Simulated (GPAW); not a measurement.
# Energy mapping worked by hand: free-standing square Fe monolayer, spacing 2.671 A

Aim: get Heisenberg couplings of free-standing square Fe monolayer, spacing 2.671 A from the energies of collinear orders, with pencil and paper, and test them on an order left out of the fit.

Method: PBE; plane waves with GPAW's PAW setups, scalar-relativistic, in GPAW 26.7.0.

### Step 1. Set-up

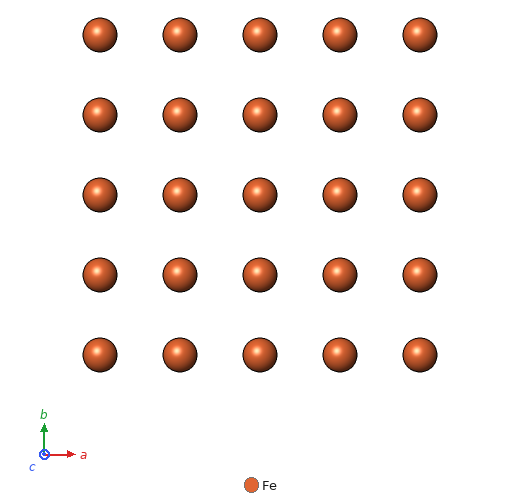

Start, viewed from above; iron orange. 4×4×1 cells are drawn. Some periodic images of atoms are drawn too.

The cell holds 1 atom: 1 Fe. Its edges and angles: a = 2.671 Å, b = 2.671 Å, c = 14.000 Å, α = 90.0°, β = 90.0°, γ = 90.0°. model lattice. Vacuum lies along c.

Coordinates:

```
Fe
1.0
     2.67100    0.00000    0.00000
     0.00000    2.67100    0.00000
     0.00000    0.00000   14.00000
Fe
1
Direct
  0.00000 0.00000 0.50000
```

### Step 2. The parallel order

All energies count from this run.

Input file order1.py:

```python
import json
import numpy as np
from ase import Atoms
from ase.parallel import paropen, parprint
from gpaw import GPAW

atoms = Atoms(['Fe'],
    cell=[[2.671, 0.0, 0.0],
         [0.0, 2.671, 0.0],
         [0.0, 0.0, 14.0]],
    scaled_positions=[[0.0, 0.0, 0.5]],
    pbc=True,
    magmoms=[2.8])
atoms.calc = GPAW(mode={'name': 'pw', 'ecut': 550},
    xc='PBE',
    kpts={'size': (10, 10, 1), 'gamma': True},
    occupations={'name': 'fermi-dirac', 'width': 0.1},
    convergence={'density': 1e-05, 'energy': 1e-05},
    maxiter=200,
    symmetry={'tolerance': 1e-4},
    txt='order1.txt')
e = atoms.get_potential_energy(force_consistent=True)
res = {'free_energy': e, 'energy_sigma0': atoms.get_potential_energy(), 'fermi_energy': atoms.calc.get_fermi_level()}
res['moments'] = atoms.get_magnetic_moments().tolist()
res['total'] = atoms.get_magnetic_moment()
parprint('site moments (muB):', np.round(res['moments'], 3))
parprint(f"total moment: {res['total']:.3f} muB")
parprint(f'free energy: {e:.6f} eV')
atoms.calc.write('order1.gpw')
n = atoms.calc.get_pseudo_density()
up, down = (atoms.calc.get_pseudo_density(spin=i) for i in (0, 1))
np.savez('grids.npz', density=n, spin=up - down)
with paropen('results.json', 'w') as f:
    json.dump(res, f)
```

Launch:

```sh
> OMP_NUM_THREADS=1 python3 order1.py > order1.log
```

The program printed:

```text
site moments (muB): [3.034]
total moment: 3.215 muB
free energy: -6.769967 eV

--- order1.txt ---
Input parameters:
  mode=PW(ecut=550),
  convergence={'density': 1e-05, 'energy': 1e-05},
  kpts=MonkhorstPack(size=(10, 10, 1), gamma=True),
  maxiter=200,
  occupations=Occupations(name='fermi-dirac', width=0.1),
  symmetry=Symmetry(tolerance=0.0001),
  xc=XC(name='PBE')

Diagonalizing LCAO Hamiltonian
[...]
|          3 |        -4.192 |     1.000 |        -1.626 |     0.002 |
|          4 |        -4.192 |     1.000 |        -1.209 |     0.000 |
|          5 |        -3.735 |     1.000 |        -1.209 |     0.000 |
|          6 |        -1.992 |     0.056 |        -0.244 |     0.000 |
|          7 |         1.350 |     0.000 |         1.445 |     0.000 |
|          8 |         2.468 |     0.000 |         2.469 |     0.000 |

No gap
No difference between direct/indirect transitions


[key lines of the parts left out:]
Free energy:      -6.769967
Converged in 13 steps
dipole moment: (-6.458023, -6.458023, -0.000069)  # |e|*Ang
Fermi level: -2.275
```

Wall time 9.8 s (1 MPI rank of AMD EPYC 9R45, shared host); peak memory 0.18 GiB.

Spin moment in the augmentation sphere by atom:

| atom | spin moment in the augmentation sphere (μB) |
| --- | --- |
| Fe1 | 3.03 |

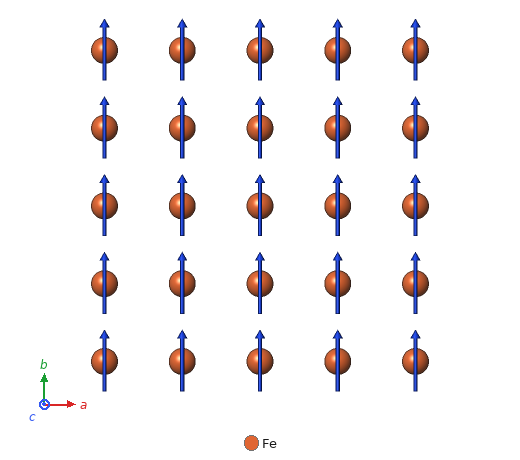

Spin moment in the augmentation sphere as arrows, the longest 3.03 μB. Up and down stand for the sign. Arrows give size and sign along the axis of quantisation, drawn up and down the page. 4×4×1 cells are drawn. Some periodic images of atoms are drawn too.

Read from the output:

```
magnetization : 3.215 μB
final state   : ferromagnetic
```

After 13 cycles the largest moment stands at 3.03 μB.

### Step 3. The orders used for the fit

The other orders were run with the same settings, on meshes that hold the same points. Free energies (smearing 0.1 eV, its entropy term included) are divided by the number of Fe atoms; q is in fractions of the reciprocal vectors of the first run's cell.

| order | atoms | mesh | free energy (eV) | eV per Fe | largest moment (μB) |
| --- | --- | --- | --- | --- | --- |
| F + | 1 | 10×10×1 | -6.7700 | -6.7700 | 3.03 |
| AF q=(1/2,1/2,0) +- | 2 | 5×10×1 | -13.0012 | -6.5006 | 2.89 |

### Step 4. Counting neighbours

With E = −Σ J e_i·e_j over ordered pairs of unit vectors, turning a neighbour from parallel to opposed costs 2J a Fe atom. So an order lies 2 Σ n J over the parallel one, n being the opposed neighbours in each shell.

| shell | distance (Å) | neighbours | opposed in AF q=(1/2,1/2,0) +- | opposed in AF q=(0,1/2,0) +- |
| --- | --- | --- | --- | --- |
| J1 | 2.67 | 4 | 4 | 2 |
| J2 | 3.78 | 4 | 0 | 4 |

Only J1 is kept.

### Step 5. Solving

```
2 × 4 × J1 = +269.34 meV    (AF q=(1/2,1/2,0) +-)
J1 = +33.67 meV
```

### Step 6. The test

The couplings now give the orders that were left out:

```
2 × 2 × (+33.67) = +134.68 meV    (AF q=(0,1/2,0) +-)
```

The runs themselves:

| order | atoms | mesh | free energy (eV) | eV per Fe | largest moment (μB) | over the parallel order (meV) | foretold (meV) |
| --- | --- | --- | --- | --- | --- | --- | --- |
| AF q=(0,1/2,0) +- | 2 | 10×5×1 | -13.1879 | -6.5939 | 2.93 | +176.03 | +134.68 |

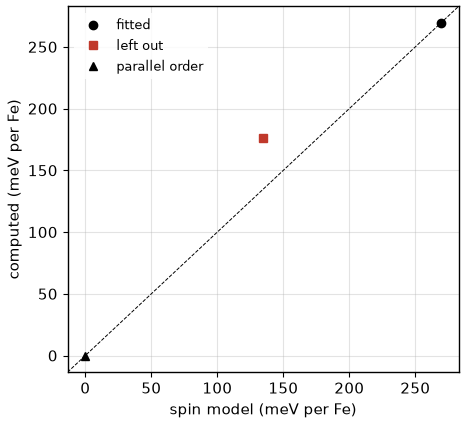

Computed energies of the orders against the model; the dashed line marks agreement.

### Step 7. One more shell

The miss asks for the next shell, which takes one more order into the fit and leaves none for a test.

```
2 × 4 × J1 = +269.34 meV    (AF q=(1/2,1/2,0) +-)
2 × 2 × J1 + 2 × 4 × J2 = +176.03 meV    (AF q=(0,1/2,0) +-)
J1 = +33.67 meV
J2 = +5.17 meV
```

### Step 8. Summary of results

- J1 (Fe–Fe at 2.67 Å): 33.7 meV
- largest miss on the orders left out: 41 meV
- J1 with 2 shells: 33.7 meV
- J2 with 2 shells: 5.17 meV

The model misses the order left out by 41 meV, 15 % of the span of the orders, so it holds only roughly. With the next shell added the couplings are J1 = +33.67 and J2 = +5.17 meV, untested. The first dropped shell that the test feels is J2 at 3.78 Å. The site moments spread by 4.7 % over the orders. In a metal couplings reach far, and the mesh was not tested. The couplings are effective ones: further shells with opposed neighbours are folded into them or show in the miss. No mean-field temperature is given: it needs a model that holds, an unfrustrated order and couplings in all three dimensions.

[Logs and program files are shortened in this print: banners, set-up blocks, solver, clock and traceback lines can be left out without a mark of their own.]

[Logs are printed without paths, hosts, clocks, repeated set-up lines and the standing remarks that a program may print on its own settings, such as how far it seeks lower states.]

[Hosts, paths, dates, database ids (printed as entryN), source tags and the programs' standing remarks are cut or masked in the printed files.]

[Where a cell is said to come from a database of computed structures, the database is the Materials Project.]
